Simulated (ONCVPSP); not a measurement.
Pseudopotential generation, with input and output: Cu

Copper (Cu, Z = 29), core [Ar], reference valence 3d10 4s0.75 4p0.25, valence charge 11. Computed at this level: ONCV potential, revPBE, scalar-relativistic, made with ONCVPSP 4.0.1.

### The input
```
# ATOM AND REFERENCE CONFIGURATION
# atsym  z   nc   nv     iexc    psfile
  Cu 29.00    5    3  -102130      upf
#
#   n    l    f
    1    0    2.00
    2    0    2.00
    2    1    6.00
    3    0    2.00
    3    1    6.00
    3    2   10.00
    4    0    0.75
    4    1    0.25
#
# PSEUDOPOTENTIAL AND OPTIMIZATION
# lmax
    2
#
#   l,   rc,      ep,       ncon, nbas, qcut
    0    2.05    0.00    4    9    3.40
    1    2.40    0.00    5    8    3.10
    2    1.74    0.00    5   10   11.50
#
# LOCAL POTENTIAL
# lloc, lpopt,  rc(5),   dvloc0
    2    5    1.74    0.00
#
# VANDERBILT-KLEINMAN-BYLANDER PROJECTORs
# l, nproj, debl
    0    2    1.60
    1    2    0.70
    2    0    3.30
#
# MODEL CORE CHARGE
# icmod, fcfact, rcfact
    0    0.00    0.00
#
# LOG DERIVATIVE ANALYSIS
# epsh1, epsh2, depsh
   -2.00    5.00    0.02
#
# OUTPUT GRID
# rlmax, drl
    6.00    0.01
#
# TEST CONFIGURATIONS
# ncnf
    4
# nvcnf
#   n    l    f
    3
    3    2   10.00
    4    0    1.00
    4    1    0.00
#
    3
    3    2   10.00
    4    0    0.00
    4    1    0.00
#
    3
    3    2    9.00
    4    0    0.00
    4    1    0.00
#
    3
    3    2   10.00
    4    0    0.50
    4    1    0.00
#
```

Run as:
```bash
oncvpsp.x < Cu.dat > Cu.out
```

### Log (extracts)
```
ONCVPSP  (Optimized Norm-Conservinng Vanderbilt PSeudopotential)
scalar-relativistic version 4.0.1

#   n    l    f        energy (Ha)
    1    0    2.00    -3.2532145E+02
    2    0    2.00    -3.9069388E+01
    2    1    6.00    -3.3714987E+01
    3    0    2.00    -4.2385829E+00
    3    1    6.00    -2.6727271E+00
    3    2   10.00    -2.0486994E-01
    4    0    0.75    -1.8177654E-01
    4    1    0.25    -3.6052601E-02

Reference configufation results
  iterations    36
  all-electron total energy (Ha)   -1.65496385D+03

Begin loop to  construct optimized pseudo wave functions
and semi-local pseudopoentials for all angular momenta

   Wellstate for l =  0  n =  6
     eigenvalue =   1.4182
     asymptotic potential =   1.9182
     half-point radius =  4.9385

Calculating optimized projector #   1

 for l=   0

    Fraction of norm inside rc  0.256546
    Optimizing pswf for qcut=   3.40 a_B^-1,  ecut=   5.79 Ha
    Residual kinetic energy error=  3.81D-04 Ha

    Energy error per electron        Cutoff
         Ha          eV             Ha
         0.01000     0.27211        3.00
         0.00100     0.02721        5.03
         0.00010     0.00272       12.57
         0.00001     0.00027       51.17

Calculating optimized projector #   2

 for l=   0

    Fraction of norm inside rc  0.122541
    Optimizing pswf for qcut=   3.40 a_B^-1,  ecut=   5.79 Ha
    Residual kinetic energy error=  1.83D-03 Ha

    Energy error per electron        Cutoff
         Ha          eV             Ha
         0.01000     0.27211        4.64
         0.00100     0.02721        6.48
         0.00010     0.00272       19.32
         0.00001     0.00027       52.28

   Wellstate for l =  1  n =  5
     eigenvalue =   0.6639
     asymptotic potential =   1.1639
     half-point radius =  5.1452

Calculating optimized projector #   1

 for l=   1

    Fraction of norm inside rc  0.093315
    Optimizing pswf for qcut=   3.10 a_B^-1,  ecut=   4.82 Ha
    Residual kinetic energy error=  1.21D-04 Ha

    Energy error per electron        Cutoff
         Ha          eV             Ha
         0.01000     0.27211        0.64
         0.00100     0.02721        1.51
         0.00010     0.00272        5.09
         0.00001     0.00027       18.58

Calculating optimized projector #   2

 for l=   1

    Fraction of norm inside rc  0.256937
    Optimizing pswf for qcut=   3.10 a_B^-1,  ecut=   4.82 Ha
    Residual kinetic energy error=  1.50D-03 Ha

    Energy error per electron        Cutoff
         Ha          eV             Ha
         0.01000     0.27211        1.86
         0.00100     0.02721        7.04
         0.00010     0.00272       37.89
         0.00001     0.00027       45.18

Calculating optimized projector #   1

 for l=   2

    Fraction of norm inside rc  0.875552
    Optimizing pswf for qcut=  11.49 a_B^-1,  ecut=  66.05 Ha
    Residual kinetic energy error=  8.62D-06 Ha

    Energy error per electron        Cutoff
         Ha          eV             Ha
         0.01000     0.27211       38.89
         0.00100     0.02721       46.52
         0.00010     0.00272       53.16
         0.00001     0.00027       62.96

Construct Vanderbilt / Kleinmman-Bylander projectors

B matrix Hermiticity error, ll=   0
   1   2   -5.6459E-05

  Orthonormal projector coefficients  1.1068E+01  5.1291E-01

B matrix Hermiticity error, ll=   1
   1   2    1.2385E-05

  Orthonormal projector coefficients  7.8813E+00  1.2040E+00

Pseudoatom total energy  -46.463008

Diagnostic tests using Vanderbilt-Kleinman-Bylander pseudopotentials
  1 or more projectors used as specified by nproj input data

   l    rcore       rmatch      e in        delta e   norm test  slope test

   0   2.0560153   2.1184403  -0.1817765  -0.0000005   1.0000175   1.0000036
   0   2.0560153   2.1184403   1.4182235   0.0000007   1.0001483   1.0001483

   1   2.4020046   2.4749346  -0.0360526   0.0000002   1.0000069   1.0000053
   1   2.4020046   2.4749346   0.6639474   0.0000002   1.0002657   1.0002657

   2   1.7493667   1.8024813  -0.2048699  -0.0000007   0.9999984   1.0000061

 Testing for bound ghosts
   n   l    E NL Schr. Eq   E Basis Diag.   E Cutoff

       0                       -4.678597     82.00  WARNING - GHOST(-)
   1   0       -0.181777       -0.170296     82.00

   2   1       -0.036052       -0.003483     52.01

 Testing for highly-localized positive-energy ghosts
       l    <radius>/rc     E Basis Diag.   E Cutoff

       1        0.236626        0.743379     52.01  WARNING - GHOST(+)

Test configuration 0

   n   l     f        eae           eps        diff
   1   0  2.0000 -325.32145204
   2   0  2.0000  -39.06938771
   2   1  6.0000  -33.71498717
   3   0  2.0000   -4.23858292
   3   1  6.0000   -2.67272712
   3   2 10.0000   -0.20486994   -0.20487064   -7.04D-07
   4   0  0.7500   -0.18177654   -0.18177699   -4.50D-07
   4   1  0.2500   -0.03605260   -0.03605240    1.99D-07

    Total energies and differences
      AE_ref= -1.65496385D+03  AE_tst= -1.65496385D+03  dif=  0.00D+00
      PS_ref= -4.64630078D+01  PS_tst= -4.64630078D+01  dif= -2.27D-13
      PSP excitation error=  2.27D-13

Test configuration 1

   n   l     f        eae           eps        diff
   1   0  2.0000 -325.29882710
   2   0  2.0000  -39.04825027
   2   1  6.0000  -33.69373310
   3   0  2.0000   -4.21593101
   3   1  6.0000   -2.64988291
   3   2 10.0000   -0.18220119   -0.18237389   -1.73D-04
   4   0  1.0000   -0.16568328   -0.16571571   -3.24D-05

    Total energies and differences
      AE_ref= -1.65496385D+03  AE_tst= -1.65499954D+03  dif= -3.57D-02
      PS_ref= -4.64630078D+01  PS_tst= -4.64986915D+01  dif= -3.57D-02
      PSP excitation error= -1.06D-05

Test configuration 2

   n   l     f        eae           eps        diff
   1   0  2.0000 -325.61439668
   2   0  2.0000  -39.35407118
   2   1  6.0000  -34.00037652
   3   0  2.0000   -4.53092981
   3   1  6.0000   -2.96612688
   3   2 10.0000   -0.49731349   -0.49536675    1.95D-03

    Total energies and differences
      AE_ref= -1.65496385D+03  AE_tst= -1.65470500D+03  dif=  2.59D-01
      PS_ref= -4.64630078D+01  PS_tst= -4.62044489D+01  dif=  2.59D-01
      PSP excitation error=  2.89D-04

Test configuration 3

psatom: WARNING lschvkbb convergence error n,l,iter=   2   1   3
ea(ii),et,emin,emax -3.605240E-02 -3.965764E-02 -3.965764E-02 -3.965764E-02
run_config: WARNING for fully non-local PS atom, stg. 1
 WARNING no output for configuration 4

Test configuration 4

   n   l     f        eae           eps        diff
   1   0  2.0000 -325.44793118
   2   0  2.0000  -39.19302756
   2   1  6.0000  -33.83888009
   3   0  2.0000   -4.36490976
   3   1  6.0000   -2.79948190
   3   2 10.0000   -0.33166060   -0.33104323    6.17D-04
   4   0  0.5000   -0.29248984   -0.29234046    1.49D-04

    Total energies and differences
      AE_ref= -1.65496385D+03  AE_tst= -1.65488548D+03  dif=  7.84D-02
      PS_ref= -4.64630078D+01  PS_tst= -4.63846797D+01  dif=  7.83D-02
      PSP excitation error=  4.66D-05
```

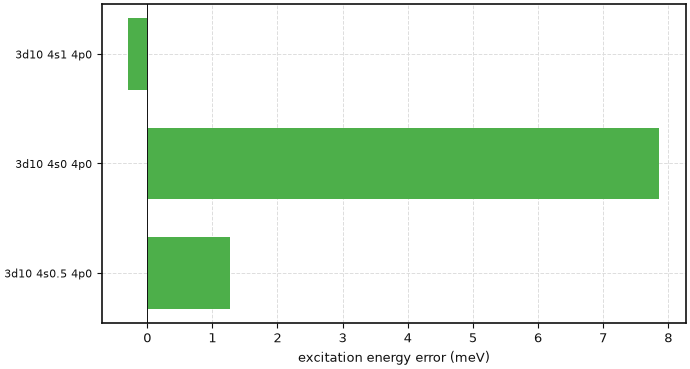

*Errors, all-electron minus pseudo, of the energies of valence configurations relative to the unpolarised reference 3d10 4s0.75 4p0.25. Not all tests gave a result: 1 of 4 tests not solved.*

- Worst configuration: 3d10 4s0 4p0 (charge +1): the error is +7.9 meV on an all-electron energy of +7.04 eV relative to the reference, or 0.11 %.
- Configurations within 10 meV and within 50 meV: 3 and 3 of 3.
- Errors in meV: 3d10 4s1 4p0: -0.3; 3d10 4s0 4p0: +7.9; 3d10 4s0.5 4p0: +1.3. The potential isn't sound: its ghost test gives GHOST(-) flagged for s at -127.3 eV; GHOST(+) flagged for p at 20.2 eV.

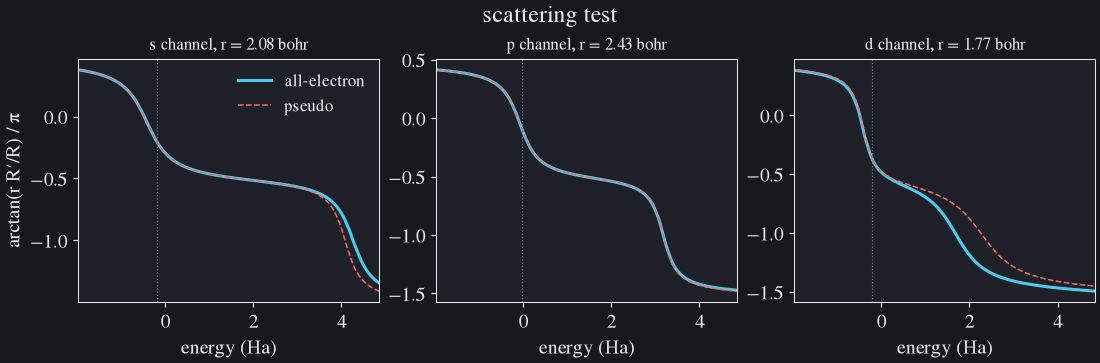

*Unwrapped phase arctan(r R′/R) in units of π against energy, all-electron (solid) and pseudo (dashed); the pseudo phase is matched to the all-electron one at the reference energy. Here R(r) is the radial function. The dotted line marks the reference energy of the channel. Not drawn: f: not judged.*

- Ghost states: the plot shows none: the two phases stay within 0.98 rad of each other in all channels drawn. The separate test gives: GHOST(-) flagged for s at -127.3 eV; GHOST(+) flagged for p at 20.2 eV. The bound ghosts lie below the range of the plot.
- Range over which the phases agree within 0.05 rad: s: up to about 3.5 Ha; p: over the whole range drawn; d: between about -0.4 and 0.4 Ha.

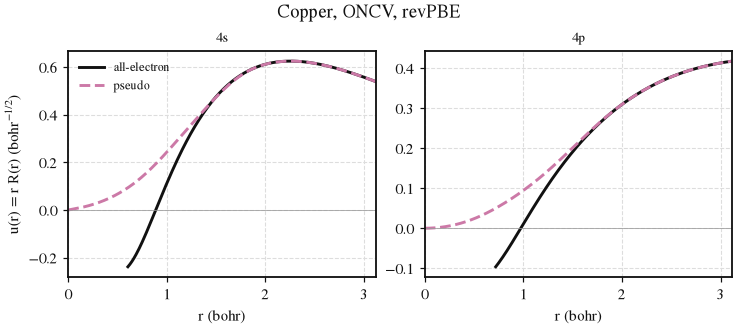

*Partial waves u(r) = r R(r), all-electron (solid) and pseudo (dashed). The innermost oscillations of some all-electron curves aren't drawn. Reference configuration 3d10 4s0.75 4p0.25.*

- Matching radii: 4s at 2.05 bohr; 4p at 2.40 bohr. The curves merge smoothly, so the plot gives these only roughly.
- Nodes of the pseudo-waves: 4s has no node; 4p has no node.

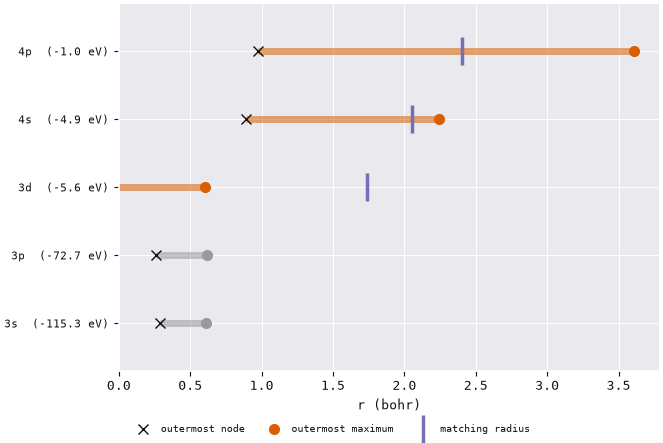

*Outer shells of the all-electron reference atom: each bar runs from the outermost node (or the nucleus) to the outermost maximum of u(r); the tick is the radius chosen for the pseudo-wave. Shells without a tick have no pseudo-wave of their own. Levels, nodes and maxima are from ld1.x, scalar-relativistic.*

- Radii against the shells: 3d: 1.74 bohr, outside the maximum; 4s: 2.05 bohr, between node and maximum; 4p: 2.40 bohr, between node and maximum.

### Key numbers

- outcome: generated, with a ghost state
- cutoffs needed: 47 Ha and 53 Ha (the cutoffs at which the residual kinetic energy of the hardest occupied pseudo-wave falls to 1 and 0.1 mHa per electron)
- ghost test: GHOST(-) flagged for s at -127.3 eV; GHOST(+) flagged for p at 20.2 eV
- configuration tests: 1 of 4 tests not solved
- largest excitation error among the tests solved: +7.9 meV (all-electron minus pseudo) for 3d10 4s0 4p0
- range over which the phases arctan(r R′/R) at the test radius agree within 0.05 rad (a looser test near the poles than one of phase shifts): s: up to about 3.5 Ha; p: over the whole range computed; d: between about -0.4 and 0.4 Ha; f: not judged, local potential alone
- hardware: 1 CPU thread, shared host
- wall time: 2.9 s

### Remarks

The potential has a bound ghost state, so it can't be used as it stands. Warnings of the program, in the generation or the tests: psatom: WARNING lschvkbb convergence error n,l,iter= 2 1 3.
